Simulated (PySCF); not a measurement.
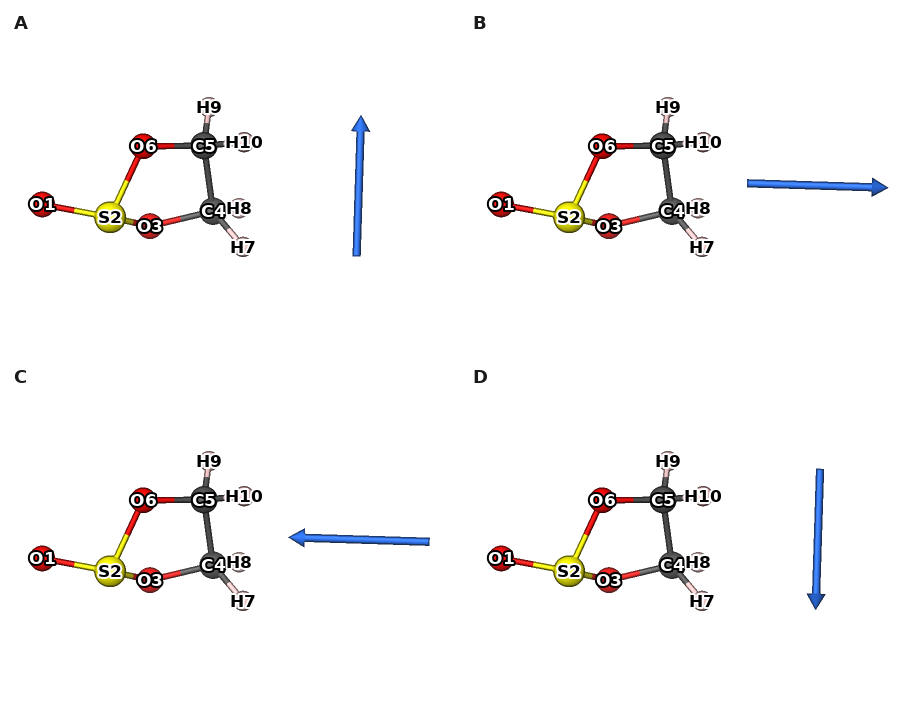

The same molecule four times, each with an arrow. Geometry: a frame of a GFN2-xTB molecular-dynamics simulation, not a minimum. Level of theory: PBE0/def2-SVPD, gas phase (PySCF 2.14.0).

### Which arrow points along the dipole moment, from the negative to the positive end?

B. The dipole moment is 4.50 D; it points from the side of O1 to the side of H7, H8, H10 (the outermost atoms at the two ends).

The TDDFT PBE0/def2-SVPD run behind this (10 atoms in its input) needed 12 s (wall time) on one thread of Arm Neoverse V2, with a peak memory of 0.71 GiB. The host was shared with other jobs.
